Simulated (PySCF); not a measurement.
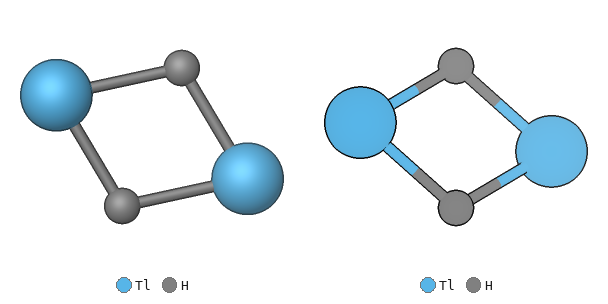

The same structure drawn twice, from different directions.

Count the atoms of each element.

Tl2H2, 4 atoms: 2 thallium and 2 hydrogen.

Count the bonded pairs by element.

4 Tl–H. Sticks follow a distance rule.

More results for the same structure follow; atom numbers are the same in all pictures, views and colours differ. The computed structure is the end point of a PBE0/def2-TZVP with core potentials optimisation.

### Geometry

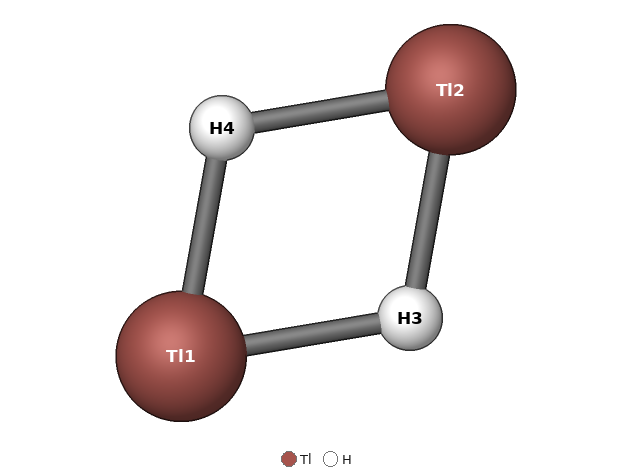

The atoms are numbered.

Describe the coordination of atom 1.

Tl1 has 2 neighbours (H3 at 2.12, H4 at 2.12 Å); the arrangement is bent.

### Vibrations

Harmonic vibrations computed with RKS-based PBE0, Tl def2-TZVP with ECP60, H def2-TZVP; scalar-relativistic core potentials; density fitting (PySCF 2.14.0) at a stationary point of the same level.

List the wavenumbers.

6 modes: 98, 280, 786, 823, 985, 1024 cm⁻¹.

### Thermal motion

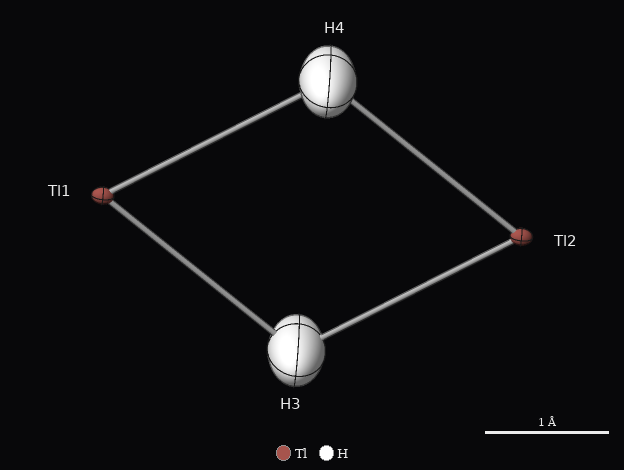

Displacement ellipsoids at the 50 % level, from the internal vibrations of the free molecule (harmonic, no overall translation or rotation; no half-axis is drawn under 0.075 Å). Vibrations computed with RKS-based PBE0, Tl def2-TZVP with ECP60, H def2-TZVP; scalar-relativistic core potentials; density fitting (PySCF 2.14.0). Temperature: 600 K.

Which atom moves most?

H3, H4, with U_eq = 0.0468 Å².

Give the displacement parameters, one line for each set of equivalent atoms.

```csv
atom,U_eq (Å²),rms amplitudes (Å)
"Tl1, Tl2",0.0012,"0.001, 0.002, 0.060"
"H3, H4",0.0468,"0.154, 0.157, 0.303"
```

### Charges

The questions are on atomic polar tensor charges. Level of theory: RKS-based PBE0, Tl def2-TZVP with ECP60, H def2-TZVP; scalar-relativistic core potentials; density fitting (PySCF 2.14.0).

Give the atomic polar tensor charges atom by atom.

```json
{"atom": "Tl1", "value (e)": "0.53"}
{"atom": "Tl2", "value (e)": "0.53"}
{"atom": "H3", "value (e)": "−0.53"}
{"atom": "H4", "value (e)": "−0.53"}
```

Timing: the PySCF run behind this (4 atoms in its input) needed 69 s on 2 threads (processor not recorded).
